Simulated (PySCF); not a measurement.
## Run report: C$_{2}$H$_{7}$BFN, saddle-point search (part 1 of 2)

The run: saddle-point search of C$_{2}$H$_{7}$BFN, SMILES CNB(C)F. Method and program: PBE0-D3(BJ)/def2-SVP saddle search from the GFN2-xTB point and Hessian, gas phase (PySCF 2.14.0).

The run did not end well.

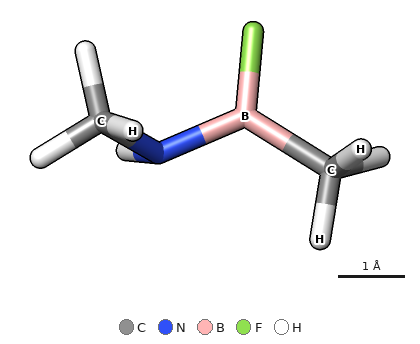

The structure as given in the input (stick view, seen at a tilt).

Input
```
{"job": {"xc": "PBE0", "basis": "def2-SVP", "kind": "refine"}, "charge": 0, "multiplicity": 1}
C     -1.760562    -0.479363     0.227489
N     -0.667134    -0.077468    -0.652553
B      0.477785     0.596259    -0.049294
C      1.931437    -0.013086    -0.019092
F      0.289369     1.790526     0.518900
H     -2.501715    -1.026651    -0.354504
H     -2.255262     0.363937     0.728637
H     -1.358689    -1.143683     0.991202
H     -1.047475     0.459274    -1.424295
H      2.181305    -0.311817     0.998268
H      2.674612     0.726514    -0.309057
H      2.036329    -0.884443    -0.655702
```

The first line tells a small driver script what to run in PySCF; the rest is the geometry in Å.

Launched with:
```bash
OMP_NUM_THREADS=1 python <driver script> task.json out
```

The program's output
```
step      E/eV     max force
  0     -7060.46171   0.8334
  1     -7060.49678   0.1191
  2     -7060.49914   0.1109
  3     -7060.50044   0.2741
  4     -7060.50112   0.0386
  5     -7060.50357   0.0820
  6     -7060.50228   0.0173
  7     -7060.50372   0.0317
  8     -7060.50506   0.0614
  9     -7060.50430   0.0175
 10     -7060.50513   0.0164
 11     -7060.50621   0.0188
 12     -7060.50724   0.0368
 13     -7060.50834   0.0356
 14     -7060.50966   0.0690
 15     -7060.50899   0.0193
 16     -7060.50974   0.0210
 17     -7060.51054   0.0326
 18     -7060.51124   0.0507
 19     -7060.51201   0.0431
 20     -7060.51293   0.0669
 21     -7060.51384   0.0887
 22     -7060.51470   0.0849
 23     -7060.51553   0.1271
 24     -7060.51632   0.1437
```

Trajectory as extended XYZ (Å, eV, eV/Å), 25 frames, from step=0 to step=24
```
12
Properties=species:S:1:pos:R:3:forces:R:3 step=0 energy=-7060.46171
C    -1.7606   -0.4794    0.2275    0.6160   0.4140  -0.3790
N    -0.6671   -0.0775   -0.6526   -0.0090  -0.1330   0.1090
B     0.4778    0.5963   -0.0493    0.0540  -0.4620  -0.2490
C     1.9314   -0.0131   -0.0191   -0.5880   0.3220  -0.0860
F     0.2894    1.7905    0.5189    0.0680   0.2110   0.1170
H    -2.5017   -1.0267   -0.3545   -0.3030  -0.2550  -0.0460
H    -2.2553    0.3639    0.7286   -0.2220   0.1390   0.2070
H    -1.3587   -1.1437    0.9912   -0.0320  -0.3190   0.3390
H    -1.0475    0.4593   -1.4243    0.0180   0.1930  -0.1810
H     2.1813   -0.3118    0.9983    0.1010  -0.1030   0.5090
H     2.6746    0.7265   -0.3091    0.3400   0.3760  -0.0610
H     2.0363   -0.8844   -0.6557   -0.0440  -0.3840  -0.2800
12
Properties=species:S:1:pos:R:3:forces:R:3 step=1 energy=-7060.49678
C    -1.7475   -0.4656    0.2334    0.0480   0.0280  -0.0720
N    -0.6727   -0.1026   -0.6778    0.0320  -0.0180   0.0120
B     0.4752    0.5741   -0.0882    0.0060  -0.0200   0.0330
C     1.9300   -0.0049   -0.0266    0.0610   0.0790  -0.0650
F     0.2848    1.7732    0.4877   -0.0040   0.0140  -0.0160
H    -2.5335   -1.0140   -0.3089   -0.0030  -0.0150   0.0350
H    -2.2252    0.3863    0.7549   -0.0230   0.0190   0.0210
H    -1.3598   -1.1474    1.0050   -0.0130  -0.0440   0.0470
H    -1.0481    0.4407   -1.4535    0.0130   0.0330  -0.0280
H     2.1224   -0.3599    1.0025   -0.0350  -0.0110   0.0000
H     2.6907    0.7708   -0.2209   -0.0650  -0.0320   0.0380
H     2.0836   -0.8508   -0.7075   -0.0170  -0.0360  -0.0050
12
Properties=species:S:1:pos:R:3:forces:R:3 step=2 energy=-7060.49914
C    -1.7429   -0.4644    0.2370    0.0180   0.0140  -0.0100
N    -0.6682   -0.1060   -0.6758   -0.0060  -0.0100   0.0160
B     0.4766    0.5781   -0.0898    0.0160  -0.0280  -0.0470
C     1.9291   -0.0036   -0.0331    0.0630   0.0380   0.0640
F     0.2847    1.7829    0.4723    0.0050   0.0150   0.0090
H    -2.5223   -1.0323   -0.2939   -0.0110  -0.0060  -0.0020
H    -2.2321    0.3913    0.7427   -0.0100   0.0070   0.0090
H    -1.3561   -1.1310    1.0244    0.0100  -0.0010   0.0040
H    -1.0403    0.4384   -1.4537   -0.0020  -0.0050   0.0020
H     2.0927   -0.3974    0.9910   -0.0180   0.0230  -0.1070
H     2.6947    0.7770   -0.1844   -0.0580  -0.0770   0.0340
H     2.0841   -0.8330   -0.7366   -0.0050   0.0290   0.0260
12
Properties=species:S:1:pos:R:3:forces:R:3 step=3 energy=-7060.50044
C    -1.7312   -0.4624    0.2507    0.0670   0.0480  -0.0340
N    -0.6674   -0.1251   -0.6865   -0.0190   0.0040   0.0370
B     0.4749    0.5838   -0.1224    0.0040  -0.0330   0.0240
C     1.9267    0.0043   -0.0320    0.1170   0.0410   0.1270
F     0.2713    1.7999    0.4111    0.0150   0.0190  -0.0160
H    -2.5390   -1.0060   -0.2627    0.0080  -0.0050  -0.0110
H    -2.1848    0.4025    0.7761    0.0040  -0.0160  -0.0190
H    -1.3370   -1.1436    1.0205   -0.0100  -0.0200   0.0410
H    -1.0504    0.4034   -1.4698   -0.0170   0.0060  -0.0050
H     2.0191   -0.4603    0.9773   -0.0070   0.0770  -0.2630
H     2.7063    0.7898   -0.0859   -0.1730  -0.2080   0.0190
H     2.1114   -0.7864   -0.7763    0.0120   0.0890   0.1020
12
Properties=species:S:1:pos:R:3:forces:R:3 step=4 energy=-7060.50112
C    -1.7383   -0.4616    0.2407   -0.0140  -0.0120   0.0000
N    -0.6677   -0.1053   -0.6766   -0.0010  -0.0020  -0.0030
B     0.4770    0.5830   -0.0969    0.0050  -0.0060   0.0170
C     1.9266   -0.0021   -0.0345    0.0260   0.0000  -0.0100
F     0.2855    1.7876    0.4668   -0.0020   0.0060  -0.0120
H    -2.5109   -1.0472   -0.2824    0.0020   0.0060   0.0100
H    -2.2388    0.3953    0.7337   -0.0020   0.0050   0.0060
H    -1.3443   -1.1123    1.0385    0.0030   0.0100  -0.0080
H    -1.0427    0.4302   -1.4590   -0.0020  -0.0070  -0.0030
H     2.0695   -0.4271    0.9778   -0.0140   0.0000  -0.0360
H     2.6988    0.7742   -0.1517   -0.0080  -0.0220   0.0210
H     2.0854   -0.8146   -0.7562    0.0070   0.0210   0.0170
12
Properties=species:S:1:pos:R:3:forces:R:3 step=5 energy=-7060.50357
C    -1.7366   -0.4598    0.2491    0.0390   0.0230   0.0050
N    -0.6655   -0.1210   -0.6753   -0.0080  -0.0060   0.0210
B     0.4758    0.5828   -0.1054    0.0060   0.0110  -0.0810
C     1.9277    0.0045   -0.0354    0.0180   0.0040   0.0340
F     0.2771    1.7986    0.4304    0.0050  -0.0050   0.0200
H    -2.5255   -1.0253   -0.2682   -0.0270  -0.0190  -0.0210
H    -2.2135    0.4046    0.7521   -0.0110   0.0120   0.0010
H    -1.3473   -1.1225    1.0382    0.0000  -0.0060   0.0190
H    -1.0399    0.4001   -1.4681    0.0050  -0.0080   0.0130
H     2.0376   -0.4657    0.9617    0.0000  -0.0010  -0.0460
H     2.7023    0.7849   -0.0968   -0.0230  -0.0370   0.0170
H     2.1078   -0.7812   -0.7822   -0.0060   0.0320   0.0180
12
Properties=species:S:1:pos:R:3:forces:R:3 step=6 energy=-7060.50228
C    -1.7373   -0.4615    0.2441   -0.0050  -0.0020   0.0040
N    -0.6673   -0.1109   -0.6761    0.0040  -0.0010  -0.0050
B     0.4770    0.5839   -0.1028    0.0010  -0.0060   0.0150
C     1.9271    0.0009   -0.0347   -0.0010   0.0070  -0.0100
F     0.2830    1.7928    0.4507    0.0000   0.0070  -0.0100
H    -2.5172   -1.0383   -0.2774    0.0000   0.0000   0.0030
H    -2.2285    0.3977    0.7426   -0.0010   0.0060   0.0030
H    -1.3450   -1.1182    1.0374    0.0030   0.0040   0.0020
H    -1.0432    0.4197   -1.4614   -0.0030  -0.0050  -0.0040
H     2.0555   -0.4409    0.9715   -0.0110  -0.0120  -0.0060
H     2.7015    0.7766   -0.1296    0.0060   0.0010   0.0150
H     2.0944   -0.8018   -0.7642    0.0070   0.0010  -0.0080
12
Properties=species:S:1:pos:R:3:forces:R:3 step=7 energy=-7060.50372
C    -1.7353   -0.4614    0.2489   -0.0050  -0.0010   0.0040
N    -0.6666   -0.1172   -0.6756    0.0010   0.0020   0.0000
B     0.4769    0.5856   -0.1096   -0.0010   0.0110  -0.0030
C     1.9268    0.0040   -0.0349    0.0240  -0.0060   0.0150
F     0.2815    1.8014    0.4285    0.0000  -0.0050  -0.0090
H    -2.5222   -1.0305   -0.2707    0.0050   0.0010   0.0070
H    -2.2176    0.4010    0.7512    0.0010  -0.0010  -0.0020
H    -1.3447   -1.1230    1.0390    0.0010   0.0060   0.0020
H    -1.0450    0.4075   -1.4638    0.0010  -0.0030   0.0010
H     2.0362   -0.4629    0.9633   -0.0100  -0.0020  -0.0300
H     2.7045    0.7806   -0.0986   -0.0170  -0.0210   0.0130
H     2.1055   -0.7849   -0.7778    0.0010   0.0180   0.0020
12
Properties=species:S:1:pos:R:3:forces:R:3 step=8 energy=-7060.50506
C    -1.7335   -0.4603    0.2522   -0.0030  -0.0030   0.0000
N    -0.6663   -0.1173   -0.6743    0.0050   0.0020  -0.0040
B     0.4776    0.5891   -0.1135   -0.0030   0.0000   0.0070
C     1.9261    0.0045   -0.0358    0.0340  -0.0130   0.0300
F     0.2824    1.8073    0.4186    0.0010   0.0030  -0.0090
H    -2.5148   -1.0413   -0.2628    0.0040   0.0020   0.0090
H    -2.2237    0.4035    0.7444    0.0020   0.0000   0.0000
H    -1.3390   -1.1102    1.0502    0.0010   0.0080  -0.0020
H    -1.0461    0.4025   -1.4651    0.0000  -0.0040   0.0010
H     2.0205   -0.4880    0.9528   -0.0110   0.0130  -0.0590
H     2.7076    0.7797   -0.0726   -0.0310  -0.0390   0.0120
H     2.1092   -0.7695   -0.7940    0.0030   0.0310   0.0150
12
Properties=species:S:1:pos:R:3:forces:R:3 step=9 energy=-7060.50430
C    -1.7351   -0.4605    0.2499   -0.0010   0.0000   0.0020
N    -0.6663   -0.1167   -0.6746   -0.0010  -0.0010   0.0010
B     0.4772    0.5868   -0.1098    0.0010   0.0040  -0.0040
C     1.9267    0.0038   -0.0353    0.0050  -0.0040  -0.0010
F     0.2821    1.8029    0.4273    0.0000   0.0010  -0.0050
H    -2.5177   -1.0375   -0.2673    0.0020   0.0000   0.0050
H    -2.2230    0.4023    0.7458    0.0010   0.0020  -0.0010
H    -1.3423   -1.1147    1.0451    0.0010   0.0050   0.0020
H    -1.0445    0.4057   -1.4645    0.0000  -0.0030   0.0000
H     2.0315   -0.4732    0.9578   -0.0080  -0.0110  -0.0110
H     2.7051    0.7794   -0.0894   -0.0020  -0.0070   0.0130
H     2.1063   -0.7784   -0.7849    0.0020   0.0140  -0.0010
12
Properties=species:S:1:pos:R:3:forces:R:3 step=10 energy=-7060.50513
C    -1.7333   -0.4600    0.2521    0.0000   0.0020   0.0000
N    -0.6657   -0.1190   -0.6750   -0.0010   0.0010   0.0010
B     0.4770    0.5885   -0.1133    0.0000  -0.0020   0.0000
C     1.9260    0.0050   -0.0349   -0.0030   0.0010   0.0010
F     0.2805    1.8066    0.4185    0.0010   0.0020  -0.0060
H    -2.5178   -1.0367   -0.2625    0.0020   0.0000   0.0030
H    -2.2192    0.4043    0.7475    0.0000   0.0030  -0.0010
H    -1.3399   -1.1132    1.0476    0.0020   0.0030   0.0050
H    -1.0451    0.3997   -1.4667   -0.0010  -0.0020   0.0000
H     2.0213   -0.4863    0.9521   -0.0080  -0.0130  -0.0060
H     2.7060    0.7794   -0.0730    0.0030   0.0000   0.0130
H     2.1102   -0.7682   -0.7923    0.0030   0.0050  -0.0090
12
Properties=species:S:1:pos:R:3:forces:R:3 step=11 energy=-7060.50621
C    -1.7312   -0.4589    0.2558    0.0030   0.0030   0.0000
N    -0.6647   -0.1250   -0.6753   -0.0030   0.0010   0.0040
B     0.4765    0.5890   -0.1184    0.0010   0.0040  -0.0050
C     1.9255    0.0073   -0.0343    0.0090  -0.0050  -0.0040
F     0.2770    1.8108    0.4039    0.0010   0.0000  -0.0040
H    -2.5217   -1.0295   -0.2562    0.0010  -0.0020   0.0020
H    -2.2089    0.4087    0.7534   -0.0010   0.0010  -0.0040
H    -1.3395   -1.1156    1.0493    0.0020   0.0040   0.0050
H    -1.0453    0.3878   -1.4703    0.0000  -0.0020   0.0020
H     2.0073   -0.5039    0.9441   -0.0060  -0.0110  -0.0140
H     2.7060    0.7823   -0.0486   -0.0060  -0.0100   0.0130
H     2.1189   -0.7530   -0.8034   -0.0010   0.0170   0.0040
12
Properties=species:S:1:pos:R:3:forces:R:3 step=12 energy=-7060.50724
C    -1.7294   -0.4577    0.2592    0.0000   0.0010   0.0030
N    -0.6633   -0.1297   -0.6745    0.0000   0.0060  -0.0020
B     0.4764    0.5909   -0.1228   -0.0010  -0.0020   0.0040
C     1.9251    0.0097   -0.0343    0.0140  -0.0060   0.0190
F     0.2741    1.8151    0.3923    0.0020   0.0010  -0.0050
H    -2.5231   -1.0260   -0.2503    0.0030  -0.0020   0.0020
H    -2.2026    0.4127    0.7561   -0.0020   0.0010  -0.0040
H    -1.3387   -1.1147    1.0532    0.0010   0.0070   0.0040
H    -1.0445    0.3761   -1.4737    0.0010  -0.0040   0.0040
H     1.9940   -0.5224    0.9348   -0.0070   0.0030  -0.0360
H     2.7071    0.7835   -0.0254   -0.0140  -0.0200   0.0110
H     2.1249   -0.7374   -0.8146    0.0040   0.0150   0.0000
12
Properties=species:S:1:pos:R:3:forces:R:3 step=13 energy=-7060.50834
C    -1.7293   -0.4562    0.2617    0.0000   0.0000   0.0060
N    -0.6629   -0.1306   -0.6720    0.0010  -0.0030   0.0010
B     0.4768    0.5918   -0.1232    0.0010   0.0150  -0.0070
C     1.9249    0.0098   -0.0350    0.0280  -0.0130   0.0040
F     0.2756    1.8186    0.3863    0.0000  -0.0050  -0.0010
H    -2.5175   -1.0350   -0.2445    0.0000  -0.0030   0.0030
H    -2.2098    0.4161    0.7481   -0.0030   0.0010  -0.0020
H    -1.3368   -1.1024    1.0637   -0.0010   0.0090   0.0000
H    -1.0436    0.3704   -1.4743    0.0010  -0.0020   0.0010
H     1.9853   -0.5423    0.9233   -0.0040  -0.0020  -0.0320
H     2.7074    0.7828   -0.0055   -0.0200  -0.0270   0.0090
H     2.1300   -0.7230   -0.8286   -0.0020   0.0300   0.0190
```

Run time: the PySCF run behind this (12 atoms in its input) lasted 80 s of wall time on one thread of Intel Xeon 6975P-C, with a peak memory of 0.53 GiB. The host was shared, so the time is rough.
